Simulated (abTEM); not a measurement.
# Intensity of 001 against tilt in LiHg

LiHg, cubic, space group Pm3̄m (No. 221), a = 3.363 Å. A beam of 100 keV electrons is tilted in steps through the Bragg condition of 001 (1.0 on the axis, a tilt of 5.50 mrad), in a multislice simulation (abTEM) with the atoms at rest. It is also turned 55 mrad off the zone axis [110], so that at the Bragg condition 61 % or more of the intensity stays in the row of reflections through the direct beam and 001.

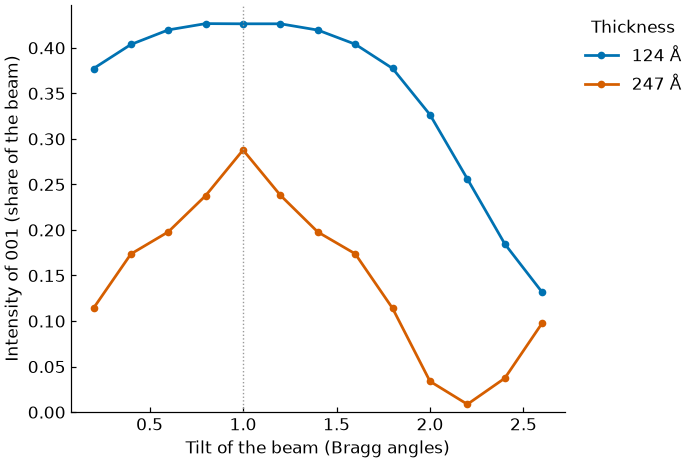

Behind 124 Å the curve is a single broad hump of 43 %. Behind 247 Å the highest value shown is 29 %, at the Bragg condition. The potential includes the change by bonding. With free atoms alone the curve for 247 Å would differ by up to 8 % of its highest value; such differences let electron diffraction measure bonding. The structure is taken as given: this run doesn't tell whether it is the form that the compound takes at room conditions.

Run time: 21 s on 1 thread of Intel Xeon at 2.80GHz (Skylake/Cascade Lake), shared host (abTEM, rocking curves, LiHg).
